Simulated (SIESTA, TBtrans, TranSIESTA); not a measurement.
# Transport through 1,4-butanediamine between two C chains (relaxed at zero bias, lead layers held), part 4 of 5

Wanted: T(E) and the current-voltage curve of 1,4-butanediamine between two C chains (relaxed at zero bias, lead layers held). The current runs along the third cell vector; the first and last atoms are layers of the leads.

SIESTA 5.4.2, TranSIESTA 5.4.2 and TBtrans 5.4.2; PBE, numerical atomic orbitals (DZP), PseudoDojo norm-conserving files converted to PSML; Green functions with half-infinite leads (the session's first sound run).

So far, transmission at the Fermi level: 5.1e-4 in steps 5, 7 and 9.

## (11) Transmission and current under bias, case first run, bias 0.4 V

This step: PBE, numerical atomic orbitals (DZP), PseudoDojo norm-conserving files converted to PSML; open system by non-equilibrium Green functions (TBtrans 5.4.2).

Input file TBT.fdf:

```
TS.Voltage 0.4 eV
%block TBT.k
  1 0 0 0.0
  0 1 0 0.0
  0 0 1 0.0
%endblock TBT.k
%block TBT.Contour.line
  from -2.0125 eV to 2.0125 eV
  delta 0.025 eV
  method mid-rule
%endblock TBT.Contour.line
TBT.T.Bulk true
TBT.DOS.Gf true
TBT.T.Eig 3
TBT.Elecs.Eta 0.0001 eV
TBT.DOS.A true
TBT.Current.Orb true
%include DEV.fdf
```

The run is started by

```console
> OMP_NUM_THREADS=1 mpirun -n 4 tbtrans TBT.fdf > main.tbt0.4.out
```

The program printed:

```text
[set-up: chosen lines alone; mixer, timer, moment and ruler lines and repeats of a warning are left out throughout]
                           *  WELCOME TO TBtrans  *
reinit: Reading from file TBT.fdf
reinit: System Label: DEV
tbt: Number of transport k-points = 1
tbt: Electronic temperature (reference)             =  300.0000 K
tbt: Voltage                                        =    0.4000 Volts
tbt:           >> Electrodes <<
tbt: >> Left
tbt:   Chemical shift                               =    0.200000 eV
tbt:   Electronic temperature                       =  300.000000 K
[...]
tbt:   Electronic temperature                       =  300.000000 K
tbt:   Electrode self-energy imaginary Eta          =  0.1000E-03 eV
ts:              >> TBtrans contour <<
 Left principal cell is perfect!
 Right principal cell is perfect!
Region (22): [A]-device
  [ 7 -- 28 ]
  [ 1 -- 6 ]
  [ 7 -- 14 ]
  [ 29 -- 34 ]
  [ 21 -- 28 ]
Region (3): [TRI] device region
tbt: [memory] sum of electrode and sparse: 2.273 MB
tbt: Estimated file size of DEV.TBT.nc: 16.640 MB
[...]
Currents (ensure entire Fermi function window):
Left -> Right, V [V] / I [A]: 0.400000     V / 0.785013E-08 A
Left -> Right, V [V] / P [W]: 0.400000     V / -.139442E-08 W
```

Wall time 3.3 s (4 MPI ranks of Arm Neoverse V1, shared host); peak memory 0.19 GiB.

One spin; bias 0.4 V. Table of transmission by energy, zero at the mean Fermi level:

```csv
energy (eV),transmission
-2.0000,3.7e-4
-1.7500,2.2e-4
-1.5000,1.5e-4
-1.2500,1.2e-4
-1.0000,1.3e-4
-0.7500,1.7e-4
-0.5000,2.4e-4
-0.2500,3.5e-4
0.0000,5.0e-4
0.2500,7.1e-4
0.5000,0.00101
0.7500,0.00142
1.0000,0.00204
1.2500,0.00303
1.5000,0.00476
1.7500,0.00819
2.0000,0.0162
```

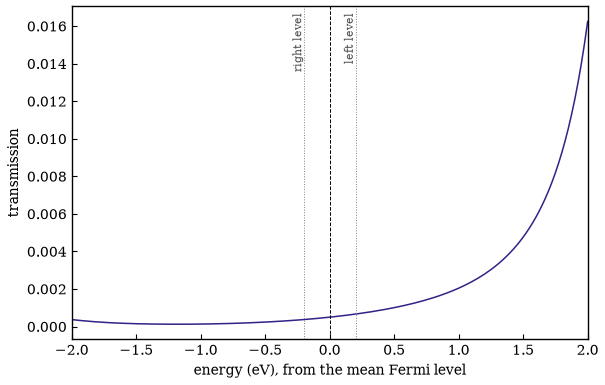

Transmission against energy.

The current is 15.7 nA for both spins, so I/V is 5.1e-4 G0. TBtrans prints one spin, half of that.

## (12) Transmission and current under bias, case first run, bias 0.7 V

The self-consistent run for this step, of the same form as before, is left out; it ended after 10 cycles with 0.23 electron out of balance.

Edit TBT.fdf of step 11 so:

```diff
@@ -1,2 +1,2 @@
-TS.Voltage 0.4 eV
+TS.Voltage 0.7 eV
 %block TBT.k
```

The run is started by

```console
> OMP_NUM_THREADS=1 mpirun -n 4 tbtrans TBT.fdf > main.tbt0.7.out
```

The program printed:

```text
[set-up: chosen lines alone; mixer, timer, moment and ruler lines and repeats of a warning are left out throughout]
                           *  WELCOME TO TBtrans  *
reinit: Reading from file TBT.fdf
reinit: System Label: DEV
tbt: Number of transport k-points = 1
tbt: Electronic temperature (reference)             =  300.0000 K
tbt: Voltage                                        =    0.7000 Volts
tbt:           >> Electrodes <<
tbt: >> Left
tbt:   Chemical shift                               =    0.350000 eV
tbt:   Electronic temperature                       =  300.000000 K
[...]
tbt:   Electronic temperature                       =  300.000000 K
tbt:   Electrode self-energy imaginary Eta          =  0.1000E-03 eV
ts:              >> TBtrans contour <<
 Left principal cell is perfect!
 Right principal cell is perfect!
Region (22): [A]-device
  [ 7 -- 28 ]
  [ 1 -- 6 ]
  [ 7 -- 14 ]
  [ 29 -- 34 ]
  [ 21 -- 28 ]
Region (3): [TRI] device region
tbt: [memory] sum of electrode and sparse: 2.273 MB
tbt: Estimated file size of DEV.TBT.nc: 16.640 MB
[...]
Currents (ensure entire Fermi function window):
Left -> Right, V [V] / I [A]: 0.700000     V / 0.135002E-07 A
Left -> Right, V [V] / P [W]: 0.700000     V / -.386775E-08 W
```

Elapsed: 3.3 s, on 4 MPI ranks; peak memory 0.2 GiB.

One spin; bias 0.7 V. Table of transmission by energy, zero at the mean Fermi level:

```csv
energy (eV),transmission
-2.000,3.3e-4
-1.800,2.2e-4
-1.600,1.5e-4
-1.400,1.2e-4
-1.200,1.1e-4
-1.000,1.2e-4
-0.800,1.4e-4
-0.600,1.9e-4
-0.400,2.6e-4
-0.200,3.5e-4
0.000,4.8e-4
0.200,6.4e-4
0.400,8.5e-4
0.600,0.00113
0.800,0.00151
1.000,0.00203
1.200,0.00279
1.400,0.00397
1.600,0.00592
1.800,0.00951
2.000,0.0169
```

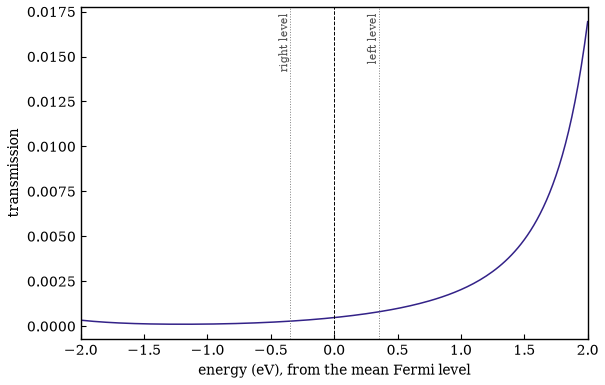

Transmission against energy.

The current is 27.0 nA for both spins, so I/V is 5.0e-4 G0. TBtrans prints one spin, half of that.

## (13) The I-V curve, case first run

This step: PBE, numerical atomic orbitals (DZP), PseudoDojo norm-conserving files converted to PSML; open system by non-equilibrium Green functions (SIESTA post-processed).

The currents of all voltages are gathered, beside the estimate that a fixed zero-bias T(E) would give.

Table of current through one cell, both spins by bias:

```csv
bias (V),self-consistent (nA),from the zero-bias transmission (nA)
0.000,0,0
0.100,3.96,3.96
0.200,7.90,7.95
0.400,15.7,16.0
0.700,27.0,28.8
```

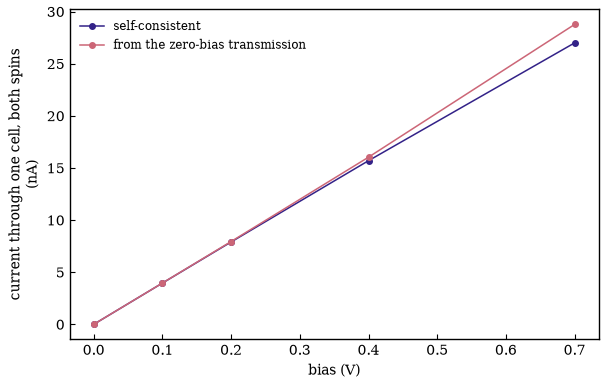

Current through one cell, both spins against bias.

## (14) The open system under bias, case bias reversed, bias -0.1 V

This step: PBE, numerical atomic orbitals (DZP), PseudoDojo norm-conserving files converted to PSML; open system by non-equilibrium Green functions (TranSIESTA 5.4.2).

The bias is reversed, starting again from a zero-bias density: -0.1 V.

Input file DEV.fdf:

```
SystemLabel DEV
NumberOfAtoms 34
NumberOfSpecies 3
%block ChemicalSpeciesLabel
  1 6 C
  2 7 N
  3 1 H
%endblock ChemicalSpeciesLabel
LatticeConstant 1.0 Ang
%block LatticeVectors
  9.000000 0.000000 0.000000
  0.000000 9.000000 0.000000
  0.000000 0.000000 27.873233
%endblock LatticeVectors
AtomicCoordinatesFormat Ang
%block AtomicCoordinatesAndAtomicSpecies
  4.500000 4.500000 0.640000 1
  4.500000 4.500000 1.920000 1
  4.500000 4.500000 3.200000 1
  4.500000 4.500000 4.480000 1
  4.500000 4.500000 5.760000 1
  4.500000 4.500000 7.040000 1
  4.481886 4.500001 8.357734 1
  4.983786 4.500003 9.593892 1
  3.953012 4.500007 10.752047 2
  3.322266 5.333634 10.706898 3
  3.322270 3.666376 10.706908 3
  5.432571 5.387819 11.900555 3
  5.432575 3.612213 11.900565 3
  4.765677 4.500016 12.012110 1
  4.002750 4.500022 13.341373 1
  3.335467 5.396690 13.411485 3
  3.335462 3.603358 13.411490 3
  5.664536 3.603355 14.461742 3
  5.664537 5.396688 14.461742 3
  4.997251 4.500022 14.531858 1
  4.234324 4.500022 15.861114 1
  3.567425 3.612221 15.972669 3
  3.567434 5.387828 15.972676 3
  5.677738 3.666382 17.166315 3
  5.677738 5.333640 17.166330 3
  5.047003 4.500011 17.121187 2
  4.016267 4.499999 18.279548 1
  4.518079 4.500002 19.515162 1
  4.500000 4.500000 20.833233 1
  4.500000 4.500000 22.113233 1
  4.500000 4.500000 23.393233 1
  4.500000 4.500000 24.673233 1
  4.500000 4.500000 25.953233 1
  4.500000 4.500000 27.233233 1
%endblock AtomicCoordinatesAndAtomicSpecies
XC.Functional GGA
XC.Authors PBE
PAO.BasisSize DZP
PAO.EnergyShift 0.01 Ry
PAO.SplitNorm 0.15
Mesh.Cutoff 300 Ry
ElectronicTemperature 300 K
Spin non-polarized
MaxSCFIterations 120
SCF.MustConverge true
SCF.DM.Tolerance 0.002
SCF.H.Tolerance 0.03 eV
TS.SCF.DM.Tolerance 0.0001
TS.SCF.H.Tolerance 3.675e-04 Ry
SCF.Mixer.Method Pulay
SCF.Mixer.Weight 0.1
SCF.Mixer.History 4
WriteMullikenPop 1
%block kgrid.MonkhorstPack
  1 0 0 0.0
  0 1 0 0.0
  0 0 6 0.0
%endblock kgrid.MonkhorstPack
%block TS.Elecs
  Left
  Right
%endblock TS.Elecs
%block TS.Elec.Left
  HS ELEC.TSHS
  DM-init bulk
  chemical-potential Left
  semi-inf-direction -A3
  electrode-position 1
  bulk true
  Eta 0.0001 eV
  Out-of-core true
  tbt.Out-of-core false
%endblock TS.Elec.Left
%block TS.Elec.Right
  HS ELEC.TSHS
  DM-init bulk
  chemical-potential Right
  semi-inf-direction +A3
  electrode-position end -1
  bulk true
  Eta 0.0001 eV
  Out-of-core true
  tbt.Out-of-core false
%endblock TS.Elec.Right
%block TS.ChemPots
  Left
  Right
%endblock TS.ChemPots
%block TS.ChemPot.Left
  mu V/2
  contour.eq
    begin
      C-Left
      T-Left
    end
%endblock TS.ChemPot.Left
%block TS.Contour.C-Left
  part circle
  from -40.0 eV + V/2 to -10 kT + V/2
  points 25
  method g-legendre
%endblock TS.Contour.C-Left
%block TS.Contour.T-Left
  part tail
  from prev to inf
  points 10
  method g-fermi
%endblock TS.Contour.T-Left
%block TS.ChemPot.Right
  mu -V/2
  contour.eq
    begin
      C-Right
      T-Right
    end
%endblock TS.ChemPot.Right
%block TS.Contour.C-Right
  part circle
  from -40.0 eV - V/2 to -10 kT - V/2
  points 25
  method g-legendre
%endblock TS.Contour.C-Right
%block TS.Contour.T-Right
  part tail
  from prev to inf
  points 10
  method g-fermi
%endblock TS.Contour.T-Right
TS.Elecs.Neglect.Principal true
TS.Contours.Eq.Pole 2.5 eV
%block TS.Contours.nEq
  neq
%endblock TS.Contours.nEq
%block TS.Contour.nEq.neq
  part line
  from -|V|/2 - 5 kT to |V|/2 + 5 kT
  delta 0.02 eV
  method mid-rule
%endblock TS.Contour.nEq.neq
SaveElectrostaticPotential true
DM.UseSaveDM true
SolutionMethod transiesta
TS.Voltage -0.1 eV
TS.SCF.dQ.Converge false
TS.Contours.nEq.Eta 0.005 eV
```

The run is started by

```console
> OMP_NUM_THREADS=1 mpirun -n 4 siesta DEV.fdf > reverse.scf-0.1.out
```

The program printed:

```text
[...]
initatomlists: Number of atoms, orbitals, and projectors:     34   346   236
siesta: k-grid: Number of k-points = 4
ts: Voltage                                         =   -0.1000 Volts
Attempting to read DM, EDM from TSDE file... Succeeded...
InitMesh: MESH = 96 x 96 x 300 = 2764800
[...]
iscf     Eharris(eV)        E_KS(eV)     FreeEng(eV)     dDmax    Ef(eV) dHmax(eV)
[...]
ts-scf:    5    -5231.484164    -5231.538015    -5231.538015  0.002612 -4.533166  0.019727
ts-q:    52.158    22.365     1.624    22.365     1.625 -0.227E+00
[...]
ts-q:    52.158    22.365     1.624    22.365     1.625 -0.227E+00
ts-scf:    8    -5231.572132    -5231.571399    -5231.571399  0.000074 -4.533166  0.000579
[...]
SCF Convergence by DM+H criterion
max |DM_out - DM_in|         :     0.0000737654
max |H_out - H_in|      (eV) :     0.0005785175
     Q(TS) - Q(dev)          :    -0.2274607305
SCF cycle converged after 8 iterations
Total charge                  [Q]  :    101.77254
Excess charge                [dQ]  : -2.27461E-01
siesta:         Total =   -4003.598272
siesta:         Fermi =      -4.533166
dhscf: Vacuum level (max, mean) =   -0.055575   -0.928755 eV
Job completed
```

Wall time 13 s (4 MPI ranks); peak memory 1 GiB.

Electrostatic, mean over the points within 1.5 Å of the atoms' projections. The potential energy less that at 0 V, bias -0.1 V by z:

```csv
z (Å),"potential energy less that at 0 V, bias -0.1 V (eV)"
0.0,-0.0500
2.5,-0.0474
5.0,-0.0454
7.5,-0.0455
10.0,-0.0389
12.5,-0.0144
15.0,0.0106
17.5,0.0366
20.0,0.0451
22.5,0.0455
25.0,0.0473
27.5,0.0499
```

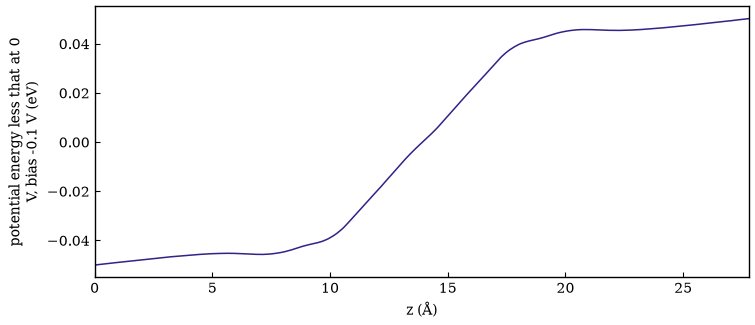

Potential energy less that at 0 V, bias -0.1 V against z.

The open region is not held to a fixed charge; it ends 0.23 electron under neutrality, which is much: levels can be shifted.

## (15) Transmission and current under bias, case bias reversed, bias -0.1 V

This step: PBE, numerical atomic orbitals (DZP), PseudoDojo norm-conserving files converted to PSML; open system by non-equilibrium Green functions (TBtrans 5.4.2).

Edit TBT.fdf of step 12 so:

```diff
@@ -1,2 +1,2 @@
-TS.Voltage 0.7 eV
+TS.Voltage -0.1 eV
 %block TBT.k
```

The run is started by

```console
> OMP_NUM_THREADS=1 mpirun -n 4 tbtrans TBT.fdf > reverse.tbt-0.1.out
```

The program printed:

```text
[set-up: chosen lines alone; mixer, timer, moment and ruler lines and repeats of a warning are left out throughout]
                           *  WELCOME TO TBtrans  *
reinit: Reading from file TBT.fdf
reinit: System Label: DEV
tbt: Number of transport k-points = 1
tbt: Electronic temperature (reference)             =  300.0000 K
tbt: Voltage                                        =   -0.1000 Volts
tbt:           >> Electrodes <<
tbt: >> Left
tbt:   Chemical shift                               =   -0.050000 eV
tbt:   Electronic temperature                       =  300.000000 K
[...]
tbt:   Electronic temperature                       =  300.000000 K
tbt:   Electrode self-energy imaginary Eta          =  0.1000E-03 eV
ts:              >> TBtrans contour <<
 Left principal cell is perfect!
 Right principal cell is perfect!
Region (22): [A]-device
  [ 7 -- 28 ]
  [ 1 -- 6 ]
  [ 7 -- 14 ]
  [ 29 -- 34 ]
  [ 21 -- 28 ]
Region (3): [TRI] device region
tbt: [memory] sum of electrode and sparse: 2.273 MB
tbt: Estimated file size of DEV.TBT.nc: 16.640 MB
[...]
Currents (ensure entire Fermi function window):
Left -> Right, V [V] / I [A]: -.100000     V / -.197890E-08 A
Left -> Right, V [V] / P [W]: -.100000     V / -.107487E-09 W
```

It took 3.3 s on 4 MPI ranks; peak memory 0.2 GiB.

One spin; bias -0.1 V. The transmission by energy, zero at the mean Fermi level:

```csv
energy (eV),transmission
-2.000,3.9e-4
-1.500,1.6e-4
-1.000,1.4e-4
-0.500,2.5e-4
0.000,5.1e-4
0.500,0.00102
1.000,0.00205
1.500,0.00474
2.000,0.0159
```

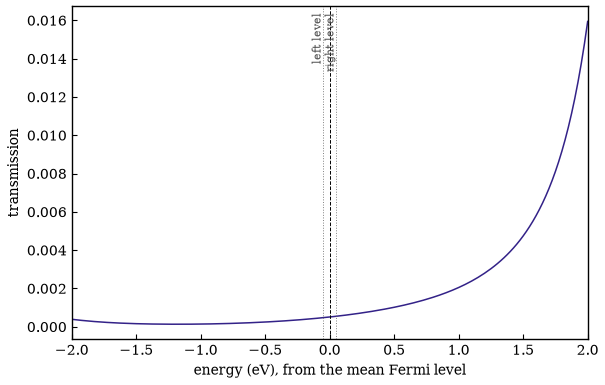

Transmission against energy.

The current is -3.96 nA for both spins, so I/V is 5.1e-4 G0. TBtrans prints one spin, half of that. By hand: Landauer's sum over the window from -0.05 to 0.05 eV: T at five even points is 4.7e-4, 4.9e-4, 5.1e-4, 5.3e-4, 5.5e-4, Simpson's rule gives a mean of 5.1e-4, and I ≈ 77.48 µS × 5.1e-4 × -0.1 V = -3.95 nA, with sharp Fermi edges.

## (16) Transmission and current under bias, case bias reversed, bias -0.2 V

The self-consistent run for this step, of the same form as before, is left out; it ended after 8 cycles with 0.23 electron out of balance.

Edit TBT.fdf of step 15 so:

```diff
@@ -1,2 +1,2 @@
-TS.Voltage -0.1 eV
+TS.Voltage -0.2 eV
 %block TBT.k
```

The run is started by

```console
> OMP_NUM_THREADS=1 mpirun -n 4 tbtrans TBT.fdf > reverse.tbt-0.2.out
```

The program printed:

```text
[set-up: chosen lines alone; mixer, timer, moment and ruler lines and repeats of a warning are left out throughout]
                           *  WELCOME TO TBtrans  *
reinit: Reading from file TBT.fdf
reinit: System Label: DEV
tbt: Number of transport k-points = 1
tbt: Electronic temperature (reference)             =  300.0000 K
tbt: Voltage                                        =   -0.2000 Volts
tbt:           >> Electrodes <<
tbt: >> Left
tbt:   Chemical shift                               =   -0.100000 eV
tbt:   Electronic temperature                       =  300.000000 K
[...]
tbt:   Electronic temperature                       =  300.000000 K
tbt:   Electrode self-energy imaginary Eta          =  0.1000E-03 eV
ts:              >> TBtrans contour <<
 Left principal cell is perfect!
 Right principal cell is perfect!
Region (22): [A]-device
  [ 7 -- 28 ]
  [ 1 -- 6 ]
  [ 7 -- 14 ]
  [ 29 -- 34 ]
  [ 21 -- 28 ]
Region (3): [TRI] device region
tbt: [memory] sum of electrode and sparse: 2.273 MB
tbt: Estimated file size of DEV.TBT.nc: 16.640 MB
[...]
Currents (ensure entire Fermi function window):
Left -> Right, V [V] / I [A]: -.200000     V / -.395050E-08 A
Left -> Right, V [V] / P [W]: -.200000     V / -.426238E-09 W
```

The job ended after 3.3 s (4 MPI ranks; peak memory 0.21 GiB).

One spin; bias -0.2 V. The transmission by energy, zero at the mean Fermi level:

```csv
energy (eV),transmission
-2.000,3.9e-4
-1.500,1.6e-4
-1.000,1.4e-4
-0.500,2.4e-4
0.000,5.1e-4
0.500,0.00101
1.000,0.00205
1.500,0.00475
2.000,0.0160
```

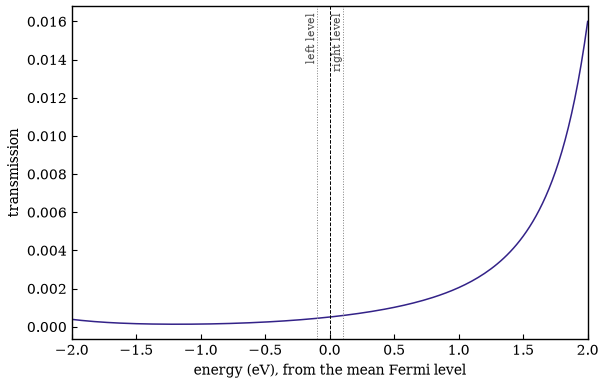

Transmission against energy.

The current is -7.90 nA for both spins, so I/V is 5.1e-4 G0. TBtrans prints one spin, half of that.

## (17) Self-consistent junction under bias, case bias reversed, bias -0.4 V

This step: PBE, numerical atomic orbitals (DZP), PseudoDojo norm-conserving files converted to PSML; open system by non-equilibrium Green functions (TranSIESTA 5.4.2).

The bias moves on to -0.4 V from the last converged density.

Edit DEV.fdf of step 14 so:

```diff
@@ -158,3 +158,3 @@
 SolutionMethod transiesta
-TS.Voltage -0.1 eV
+TS.Voltage -0.4 eV
 TS.SCF.dQ.Converge false
```

The run is started by

```console
> OMP_NUM_THREADS=1 mpirun -n 4 siesta DEV.fdf > reverse.scf-0.4.out
```

The program printed:

```text
[...]
initatomlists: Number of atoms, orbitals, and projectors:     34   346   236
siesta: k-grid: Number of k-points = 4
ts: Voltage                                         =   -0.4000 Volts
Attempting to read DM, EDM from TSDE file... Succeeded...
InitMesh: MESH = 96 x 96 x 300 = 2764800
[...]
iscf     Eharris(eV)        E_KS(eV)     FreeEng(eV)     dDmax    Ef(eV) dHmax(eV)
[...]
ts-scf:    6    -5231.719323    -5231.575024    -5231.575024  0.004099 -4.533166  0.010149
ts-q:    52.158    22.365     1.623    22.365     1.626 -0.228E+00
[...]
ts-q:    52.158    22.365     1.623    22.365     1.626 -0.228E+00
ts-scf:    9    -5231.567280    -5231.567304    -5231.567304  0.000089 -4.533166  0.000827
[...]
SCF Convergence by DM+H criterion
max |DM_out - DM_in|         :     0.0000888512
max |H_out - H_in|      (eV) :     0.0008271268
     Q(TS) - Q(dev)          :    -0.2275164702
SCF cycle converged after 9 iterations
Total charge                  [Q]  :    101.77248
Excess charge                [dQ]  : -2.27516E-01
siesta:         Total =   -4003.594177
siesta:         Fermi =      -4.533166
dhscf: Vacuum level (max, mean) =    0.095114   -0.928768 eV
Job completed
```

It took 14 s on 4 MPI ranks; peak memory 1.1 GiB.

Electrostatic, mean over the points within 1.5 Å of the atoms' projections. Potential energy less that at 0 V, bias -0.4 V against z:

```csv
z (Å),"potential energy less that at 0 V, bias -0.4 V (eV)"
0,-0.200
2,-0.191
4,-0.184
6,-0.181
8,-0.178
10,-0.155
12,-0.0781
14,0.00328
16,0.0854
18,0.158
20,0.180
22,0.182
24,0.185
26,0.193
```

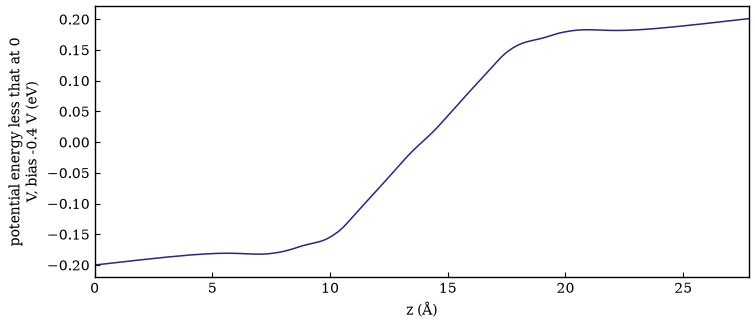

Potential energy less that at 0 V, bias -0.4 V, plotted against z.

The open region is not held to a fixed charge; it ends 0.23 electron under neutrality, which is much: levels can be shifted.

## (18) Transmission and current under bias, case bias reversed, bias -0.4 V

This step: PBE, numerical atomic orbitals (DZP), PseudoDojo norm-conserving files converted to PSML; open system by non-equilibrium Green functions (TBtrans 5.4.2).

Edit TBT.fdf of step 16 so:

```diff
@@ -1,2 +1,2 @@
-TS.Voltage -0.2 eV
+TS.Voltage -0.4 eV
 %block TBT.k
```

The run is started by

```console
> OMP_NUM_THREADS=1 mpirun -n 4 tbtrans TBT.fdf > reverse.tbt-0.4.out
```

The program printed:

```text
[set-up: chosen lines alone; mixer, timer, moment and ruler lines and repeats of a warning are left out throughout]
                           *  WELCOME TO TBtrans  *
reinit: Reading from file TBT.fdf
reinit: System Label: DEV
tbt: Number of transport k-points = 1
tbt: Electronic temperature (reference)             =  300.0000 K
tbt: Voltage                                        =   -0.4000 Volts
tbt:           >> Electrodes <<
tbt: >> Left
tbt:   Chemical shift                               =   -0.200000 eV
tbt:   Electronic temperature                       =  300.000000 K
[...]
tbt:   Electronic temperature                       =  300.000000 K
tbt:   Electrode self-energy imaginary Eta          =  0.1000E-03 eV
ts:              >> TBtrans contour <<
 Left principal cell is perfect!
 Right principal cell is perfect!
Region (22): [A]-device
  [ 7 -- 28 ]
  [ 1 -- 6 ]
  [ 7 -- 14 ]
  [ 29 -- 34 ]
  [ 21 -- 28 ]
Region (3): [TRI] device region
tbt: [memory] sum of electrode and sparse: 2.273 MB
tbt: Estimated file size of DEV.TBT.nc: 16.640 MB
[...]
Currents (ensure entire Fermi function window):
Left -> Right, V [V] / I [A]: -.400000     V / -.784511E-08 A
Left -> Right, V [V] / P [W]: -.400000     V / -.174459E-08 W
```

Elapsed: 3.3 s, on 4 MPI ranks; peak memory 0.21 GiB.

One spin; bias -0.4 V. Transmission against energy, zero at the mean Fermi level:

```csv
energy (eV),transmission
-2.000,3.7e-4
-1.500,1.5e-4
-1.000,1.3e-4
-0.500,2.4e-4
0.000,5.0e-4
0.500,0.00101
1.000,0.00204
1.500,0.00476
2.000,0.0162
```

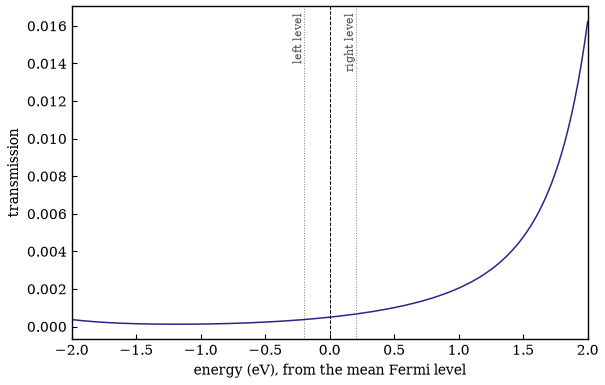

Transmission, plotted against energy.

The current is -15.7 nA for both spins, so I/V is 5.1e-4 G0. TBtrans prints one spin, half of that.

(Continued in part 5 of 5.)

[Logs are printed without paths, hosts, clocks, repeated set-up lines and the standing remarks that a program may print on its own settings, such as how far it seeks lower states.]

[Hosts, paths, dates, database ids (printed as entryN), source tags and the programs' standing remarks are cut or masked in the printed files.]

[The hand estimate by Mott's formula is printed only where it lies within 25 % of the full integral.]
